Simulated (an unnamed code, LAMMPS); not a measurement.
# How settings change the result for aqueous Cs+ and Br-, 21.3 mol of salt per kg of water at 360 K (98 atoms), part 4 of 5

One fixed geometry of aqueous Cs+ and Br-, 21.3 mol of salt per kg of water at 360 K (98 atoms) is solved on a ladder of settings. A setting counts as converged where the r.m.s. difference of forces stays under 1 % of the r.m.s. force.

unnamed code; Kohn-Sham DFT, PBE+D3(BJ), PAW (set soft_2), plane waves.

The cell: 26 O, 52 H, 10 Cs and 10 Br. The network of contacts between molecules at the start is that of the classical potential that made the cell. The concentration wasn't checked against solubility and may exceed it. The density was typed from a rule of thumb and may lie off the real one at this temperature. Only the Γ point is sampled in the main run, in a cell whose shortest periodic width is 12 Å.

So far. Step 11 (Cutoff 500 eV): Forces differ from the reference by 5.2 meV/Å r.m.s., 1.0 % of their size, over a tolerance of 1 %; the energy by -3.1 meV/atom. This is the tighter run, so the reference isn't converged in this setting (nor is this run shown to be). Step 12 (Another try, on a changed input): The fault in the input: a keyword of another program (ENCUT = 60). The fix is to take the foreign keyword out.

## Step 13: Other settings

Changed here: crystal.symmetry.detect = false, magnetization.spin_polarized = true and starting moments = "other".

File input.yaml:

```yaml
crystal:
  lattice:
    - [11.55863, 0.0, 0.0]
    - [0.0, 11.55863, 0.0]
    - [0.0, 0.0, 11.55863]
  atoms:
    - { symbol: O, position: [0.19072, 0.5968, 0.97416], spin: 0.2 }
    - { symbol: H, position: [0.12428, 0.55207, 0.00685], spin: 0.2 }
    - { symbol: H, position: [0.16272, 0.67372, 0.94618], spin: 0.2 }
    - { symbol: O, position: [0.33353, 0.71331, 0.14631], spin: 0.2 }
    - { symbol: H, position: [0.29643, 0.66471, 0.0851], spin: 0.2 }
    - { symbol: H, position: [0.31023, 0.79594, 0.13558], spin: 0.2 }
    - { symbol: O, position: [0.53106, 0.06353, 0.03914], spin: 0.2 }
    - { symbol: H, position: [0.60891, 0.04121, 0.06957], spin: 0.2 }
    - { symbol: H, position: [0.49284, 0.99425, 0.00414], spin: 0.2 }
    - { symbol: O, position: [0.29343, 0.68536, 0.38571], spin: 0.2 }
    - { symbol: H, position: [0.29315, 0.76029, 0.42896], spin: 0.2 }
    - { symbol: H, position: [0.30793, 0.70056, 0.30178], spin: 0.2 }
    - { symbol: O, position: [0.66847, 0.88788, 0.26742], spin: 0.2 }
    - { symbol: H, position: [0.7296, 0.83828, 0.3033], spin: 0.2 }
    - { symbol: H, position: [0.70348, 0.96268, 0.24163], spin: 0.2 }
    - { symbol: O, position: [0.46658, 0.73478, 0.78075], spin: 0.2 }
    - { symbol: H, position: [0.45714, 0.72709, 0.69509], spin: 0.2 }
    - { symbol: H, position: [0.54362, 0.77007, 0.79821], spin: 0.2 }
    - { symbol: O, position: [0.80866, 0.84101, 0.97783], spin: 0.2 }
    - { symbol: H, position: [0.8128, 0.90523, 0.03566], spin: 0.2 }
    - { symbol: H, position: [0.88803, 0.82406, 0.94784], spin: 0.2 }
    - { symbol: O, position: [0.34231, 0.92658, 0.85312], spin: 0.2 }
    - { symbol: H, position: [0.26616, 0.89638, 0.88094], spin: 0.2 }
    - { symbol: H, position: [0.38251, 0.86536, 0.80706], spin: 0.2 }
    - { symbol: O, position: [0.05313, 0.72515, 0.54194], spin: 0.2 }
    - { symbol: H, position: [0.12671, 0.76985, 0.53341], spin: 0.2 }
    - { symbol: H, position: [0.01884, 0.71087, 0.46381], spin: 0.2 }
    - { symbol: O, position: [0.63009, 0.88007, 0.84571], spin: 0.2 }
    - { symbol: H, position: [0.68651, 0.85273, 0.90532], spin: 0.2 }
    - { symbol: H, position: [0.66988, 0.93385, 0.79086], spin: 0.2 }
    - { symbol: O, position: [0.09764, 0.8634, 0.15814], spin: 0.2 }
    - { symbol: H, position: [0.06439, 0.84566, 0.08027], spin: 0.2 }
    - { symbol: H, position: [0.03558, 0.85713, 0.2181], spin: 0.2 }
    - { symbol: O, position: [0.59626, 0.36332, 0.87597], spin: 0.2 }
    - { symbol: H, position: [0.59729, 0.39286, 0.95728], spin: 0.2 }
    - { symbol: H, position: [0.6478, 0.41241, 0.82679], spin: 0.2 }
    - { symbol: O, position: [0.48384, 0.07658, 0.67784], spin: 0.2 }
    - { symbol: H, position: [0.44596, 0.00812, 0.64092], spin: 0.2 }
    - { symbol: H, position: [0.56924, 0.073, 0.66444], spin: 0.2 }
    - { symbol: O, position: [0.56602, 0.69588, 0.20155], spin: 0.2 }
    - { symbol: H, position: [0.49664, 0.70234, 0.15027], spin: 0.2 }
    - { symbol: H, position: [0.59545, 0.77504, 0.22034], spin: 0.2 }
    - { symbol: O, position: [0.80806, 0.39417, 0.3089], spin: 0.2 }
    - { symbol: H, position: [0.84336, 0.41572, 0.23292], spin: 0.2 }
    - { symbol: H, position: [0.79449, 0.46565, 0.35571], spin: 0.2 }
    - { symbol: O, position: [0.32502, 0.5362, 0.63468], spin: 0.2 }
    - { symbol: H, position: [0.36518, 0.46485, 0.66265], spin: 0.2 }
    - { symbol: H, position: [0.3426, 0.54818, 0.55082], spin: 0.2 }
    - { symbol: O, position: [0.61964, 0.37446, 0.11239], spin: 0.2 }
    - { symbol: H, position: [0.65647, 0.29856, 0.13152], spin: 0.2 }
    - { symbol: H, position: [0.53895, 0.37603, 0.14356], spin: 0.2 }
    - { symbol: O, position: [0.50397, 0.74334, 0.54476], spin: 0.2 }
    - { symbol: H, position: [0.46692, 0.6784, 0.50123], spin: 0.2 }
    - { symbol: H, position: [0.47324, 0.8188, 0.51567], spin: 0.2 }
    - { symbol: O, position: [0.54132, 0.51726, 0.37076], spin: 0.2 }
    - { symbol: H, position: [0.49778, 0.44531, 0.35043], spin: 0.2 }
    - { symbol: H, position: [0.51899, 0.58079, 0.31645], spin: 0.2 }
    - { symbol: O, position: [0.47669, 0.35131, 0.67544], spin: 0.2 }
    - { symbol: H, position: [0.49993, 0.37826, 0.7543], spin: 0.2 }
    - { symbol: H, position: [0.53818, 0.37256, 0.61842], spin: 0.2 }
    - { symbol: O, position: [0.52943, 0.5921, 0.95978], spin: 0.2 }
    - { symbol: H, position: [0.51058, 0.66359, 0.91486], spin: 0.2 }
    - { symbol: H, position: [0.47069, 0.53094, 0.94263], spin: 0.2 }
    - { symbol: O, position: [0.54266, 0.14958, 0.29227], spin: 0.2 }
    - { symbol: H, position: [0.52334, 0.0838, 0.2395], spin: 0.2 }
    - { symbol: H, position: [0.49528, 0.21869, 0.27075], spin: 0.2 }
    - { symbol: O, position: [0.34576, 0.40988, 0.96701], spin: 0.2 }
    - { symbol: H, position: [0.28552, 0.47029, 0.95263], spin: 0.2 }
    - { symbol: H, position: [0.35658, 0.39967, 0.05223], spin: 0.2 }
    - { symbol: O, position: [0.97858, 0.4535, 0.52507], spin: 0.2 }
    - { symbol: H, position: [0.01645, 0.38226, 0.49384], spin: 0.2 }
    - { symbol: H, position: [0.90342, 0.43225, 0.56229], spin: 0.2 }
    - { symbol: O, position: [0.64698, 0.39505, 0.53821], spin: 0.2 }
    - { symbol: H, position: [0.68784, 0.45452, 0.58594], spin: 0.2 }
    - { symbol: H, position: [0.61845, 0.4314, 0.46507], spin: 0.2 }
    - { symbol: O, position: [0.28084, 0.02059, 0.21276], spin: 0.2 }
    - { symbol: H, position: [0.23448, 0.95439, 0.1819], spin: 0.2 }
    - { symbol: H, position: [0.30052, 0.00583, 0.2957], spin: 0.2 }
    [... 14 atom lines left out ...]
    - { symbol: Br, position: [0.1389, 0.22894, 0.82467], spin: 0.2 }
    - { symbol: Br, position: [0.90871, 0.7151, 0.31752], spin: 0.2 }
    - { symbol: Br, position: [0.35466, 0.35514, 0.2557], spin: 0.2 }
    - { symbol: Br, position: [0.06244, 0.80725, 0.8874], spin: 0.2 }
    - { symbol: Br, position: [0.78894, 0.53368, 0.74624], spin: 0.2 }
    - { symbol: Br, position: [0.97664, 0.43398, 0.06994], spin: 0.2 }
  symmetry: { detect: false }
kpoints:
  mp_grid: { grid: [1, 1, 1] }
hamiltonian:
  xc: pbe
  dispersion: d3bj
scf:
  occupations: { method: gaussian, width: 0.05 }
output:
  forces: true
  stress: true
  populations: true
  dos:
    method: { smearing: { sigma: 0.15 } }
    de: 0.1
    projected: { site_lists: { Br: [Br], Cs: [Cs], H: [H], O: [O] } }
  eigenvalues: true
magnetization:
  spin_polarized: true
```

On the command line:

```
$ dft run input.yaml --threads 4 --pin off --max-ram 8192MiB --backend cpu --events-out ev --progress --plain --runs-dir out
```

Numbers of over 12 decimals in the logs are rounded to 6 here.

Log:

```text
[...]
Crystal: 98 atoms, lattice volume = 1544.255 Å³
Basis set: ecut = 420 eV, 30215 PW (Γ), exchange–correlation on 160×160×160 points (8 copies of the dense FFT grid, shifted against one another)
Bands: 292, of which v1, the nominal top of the filled ones, is band 184 counted from 1 (183 counted from 0)
Symmetry: 1 space group operations
k-points: 1
[...]
Starting moments: Σ|m| = 19.6 μB on 98 of 98 sites
[...]
SCF iter   1: F=—  HF=-100210.863077 eV  |F-HF|=—  |Δ(HF+E_count)|=         —  Δρ=4.09e-2 (↑3.64e-2 ↓4.09e-2)  dr2=3.28e2  dr2_m=3.12e0  M=1.998 μB ∫|m|=2.895 μB  β_m=0.30  ethr=3.10e-3  ⟨swp⟩=9.0  Hψ=3390  notcnv=0  defer=126
[...]
spin=Collinear: Kerker preconditioning applied to the charge; magnetization (m = ρ↑ − ρ↓) channel mixes plain (no charge-response kernel on spin).
SCF iter   2: F=—  HF=-100200.422501 eV  |F-HF|=—  |Δ(HF+E_count)|=    1.04e1  Δρ=2.96e-2 (↑2.38e-2 ↓2.96e-2)  dr2=9.11e1  dr2_m=1.58e0  M=0.000 μB ∫|m|=0.998 μB  β_m=0.30  ethr=3.10e-3  ⟨swp⟩=2.0  Hψ=1026  notcnv=0  defer=190
[...]
spin=Collinear: Resta preconditioning applied to the charge; magnetization (m = ρ↑ − ρ↓) channel mixes plain (no charge-response kernel on spin).
SCF iter   3: F=—  HF=-100184.190800 eV  |F-HF|=—  |Δ(HF+E_count)|=    1.62e1  Δρ=1.68e-2 (↑1.46e-2 ↓1.68e-2)  dr2=4.34e1  dr2_m=7.94e-1  M=0.000 μB ∫|m|=0.793 μB  β_m=0.30  ethr=3.10e-3  ⟨swp⟩=3.0  Hψ=1022  notcnv=0  defer=196
SCF iter   4: F=—  HF=-100173.608113 eV  |F-HF|=—  |Δ(HF+E_count)|=    1.06e1  Δρ=1.41e-2 (↑1.41e-2 ↓1.13e-2)  dr2=1.80e1  dr2_m=4.01e-1  M=0.000 μB ∫|m|=0.758 μB  β_m=0.30  ethr=3.10e-3  ⟨swp⟩=3.5  Hψ=1266  notcnv=0  defer=194
[...]
SCF iter   8: F=—  HF=-100167.683117 eV  |F-HF|=—  |Δ(HF+E_count)|=   2.13e-1  Δρ=2.07e-3 (↑2.07e-3 ↓1.55e-3)  dr2=3.46e-1  dr2_m=2.43e-2  M=0.000 μB ∫|m|=0.214 μB  β_m=0.30  ethr=2.99e-4  ⟨swp⟩=4.0  Hψ=871  notcnv=0  defer=196
[...]
spin-set hold released at iteration 8 (site moments contracting): the magnetisation degrees of freedom join the quasi-Newton model from the next iteration; the mixer history was flushed
SCF iter   9: F=—  HF=-100167.644922 eV  |F-HF|=—  |Δ(HF+E_count)|=   3.82e-2  Δρ=1.31e-3 (↑1.31e-3 ↓1.12e-3)  dr2=1.78e-1  dr2_m=1.24e-2  M=0.000 μB ∫|m|=0.169 μB  β_m=0.59  ethr=9.41e-5  ⟨swp⟩=4.0  Hψ=687  notcnv=0  defer=196
SCF iter  10: F=—  HF=-100167.612247 eV  |F-HF|=—  |Δ(HF+E_count)|=   3.27e-2  Δρ=5.15e-4 (↑5.02e-4 ↓5.15e-4)  dr2=3.22e-2  dr2_m=4.14e-4  M=0.000 μB ∫|m|=0.046 μB  β_m=0.61  ethr=4.85e-5  ⟨swp⟩=4.0  Hψ=854  notcnv=0  defer=196
[...]
SCF iter  16: F=—  HF=-100167.608624 eV  |F-HF|=—  |Δ(HF+E_count)|=   1.26e-7  Δρ=1.57e-6 (↑1.57e-6 ↓1.39e-6)  dr2=1.06e-7  dr2_m=5.00e-9  M=0.000 μB ∫|m|=0.000 μB  β_m=0.76  ethr=2.28e-10  ⟨swp⟩=3.0  Hψ=791  notcnv=0  defer=196
SCF iter  17: F=-100167.608624 eV  HF=-100167.608624 eV  |F-HF|=5.98e-9  |Δ(HF+E_count)|=   5.12e-8  Δρ=3.37e-7 (↑3.37e-7 ↓3.36e-7)  dr2=8.07e-9  dr2_m=2.61e-10  M=0.000 μB ∫|m|=0.000 μB  ethr=2.72e-11  ⟨swp⟩=22.5  Hψ=5097  notcnv=0
SCF 1 converged in 17 iterations: F = -100167.608624 eV  dr2 = 8.07e-9
[...]
WARN: the starting moments were not kept: the SCF closed with an absolute magnetisation of 2.5e-5 μB, where they sum to 19.6 μB in size (98 sites). That is at most 0.1 of that sum. Measured as dr2_m measures the in/out step, that magnetisation stands 1.3e-11 eV from none, [...]
SCF converged after 17 iterations
Magnetization: 0.0000 μB (184.0000 up, 184.0000 down)
Absolute magnetization: 0.0000 μB (∫|ρ↑−ρ↓|, with the PAW one-centre terms)
[...]
Per-site moments (μB) at R_I (Å): [(1.6960326769422103e-7, 0.412463), (3.493461866984712e-8, 0.412466), (2.984829569867627e-8, 0.412463), (1.8147432102002023e-7, 0.412503), (3.6925432531376994e-8, 0.412503), [...]
Free energy (F): -100167.608624 eV
[...]
Internal energy: -100167.608624 eV  (E = F + TS)
E sigma→0 (E₀):  -100167.608624 eV
Fermi energy:    2.693331 eV
[...]
Σ components = -100167.608624   (vs F -100167.608624, Δ=0.00e0)
--- Forces (eV/Å), atoms counted from 1 ---
  atom   1  O      0.42322181    -0.55351305     0.47369389
  atom   2  H      0.12849537     0.56206840    -0.18254060
  atom   3  H     -0.24394208    -0.49368599     0.20791128
  atom   4  O     -0.22670055     0.67249296    -0.25676027
[...]
atom  98  Br     0.17430541    -0.18004882    -0.19583556
  max |Σ_I F_I| component: 3.17e-5 eV/Å
--- Stress (GPa, compression-positive) ---
        0.924167      -0.474433       0.307841
       -0.474433       0.360275      -0.159351
        0.307841      -0.159351       0.485320
  P = ⅓ Tr σ = 0.5899 GPa (5.899 kbar)
--- Band table (eV) ---
[...]
--- Löwdin populations: 98 sites ---
  site symbol       q [e]    m [muB]
     0      O      6.6938     0.0000
     1      H      0.6489     0.0000
     2      H      0.6642     0.0000
[...]
97     Br      7.6025    -0.0000
  spilling = 0.008105 (of n_electrons = 368.000000)
```

Wall time 60 s (4 threads of Arm Neoverse V1, shared host); peak memory 2.7 GiB; 3.9 min of CPU time.

The program notes that starting moments were not kept.

Forces differ from the reference by 0.021 meV/Å r.m.s., 0.0042 % of their size. It took 60 s and 17 cycles; the reference's time can't be set against it, since the two runs asked for unlike analyses.

## Step 14: The ladder side by side

Each row is set against the plane-wave reference (Kohn-Sham DFT, PBE+D3(BJ), PAW (set soft_2), plane waves; r.m.s. force component 0.500 eV/Å). Energies are set beside the reference only for runs with its functional, potentials and electron count. The program adds a Pulay correction for the finite basis to its stress, so pressure follows the cutoff otherwise than in a code without one. Times are for 4 threads of Arm Neoverse V1, shared host. The reference's time includes grids, which some other runs skip.

| run | Δ force, r.m.s. (meV/Å) | share of r.m.s. force (%) | Δ energy (meV/atom) | Δ pressure (GPa) | Δ gap (eV) | cycles | time | host memory (GiB) |
| --- | --- | --- | --- | --- | --- | --- | --- | --- |
| reference | - | - | - | - | - | 9 | 23 s | 1.6 |
| rPW86 exchange with PBE correlation+rVV10 | 57.6 | 11.5 | - | 0.0953 | -0.425 | 9 | 32 s | 2.1 |
| functional PBEsol+D3(BJ) | 91.5 | 18.3 | - | -0.931 | -0.0607 | 9 | 20 s | 1.6 |
| cutoff 250 eV | 125 | 25.0 | 545 | -0.575 | -0.062 | 9 | 10 s | 0.92 |
| functional RPBE+D3(BJ) | 97.4 | 19.5 | - | -2.14 | 0.246 | 9 | 21 s | 1.6 |
| k-mesh 2×2×2 | 2.63 | 0.526 | -0.871 | -0.0227 | 0.0152 | 8 | 2.7 min | 5.7 |
| support functions low | 11.5 | 2.30 | -4.78 | -0.0306 | 1.0e-4 | 13 | 2.7 min | 3.2 |
| functional PBE0+D3(BJ) | 326 | 65.2 | - | -1.33 | 1.98 | 15 | 4.6 min | 3.7 |
| cutoff 500 eV | 5.20 | 1.04 | -3.13 | -0.0159 | 4.0e-4 | 9 | 28 s | 2.1 |
| crystal.symmetry.detect = false, magnetization.spin_polarized = true and starting moments = "other" | 0.021 | 0.0042 | - | 0 | 1.0e-4 | 17 | 60 s | 2.7 |

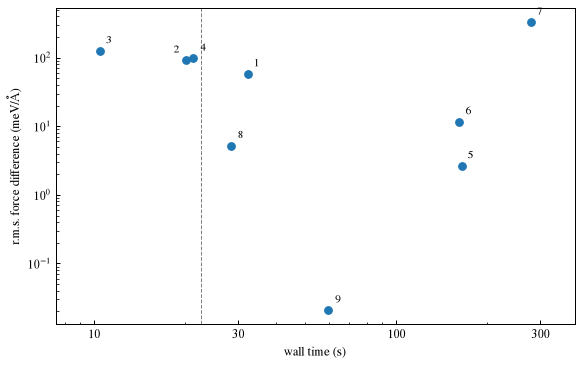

Force difference from the reference against wall time; the dashed line marks the reference's time. Points: 1 rPW86 exchange with PBE correlation+rVV10; 2 functional PBEsol+D3(BJ); 3 cutoff 250 eV; 4 functional RPBE+D3(BJ); 5 k-mesh 2×2×2; 6 support functions low; 7 functional PBE0+D3(BJ); 8 cutoff 500 eV; 9 crystal.symmetry.detect = false, magnetization.spin_polarized = true and starting moments = "other".

(Continued in part 5 of 5.)

[Logs are printed without paths, hosts, clocks, repeated set-up lines and the standing remarks that a program may print on its own settings, such as how far it seeks lower states.]

[Hosts, paths, dates, database ids (printed as entryN), source tags and the programs' standing remarks are cut or masked in the printed files.]
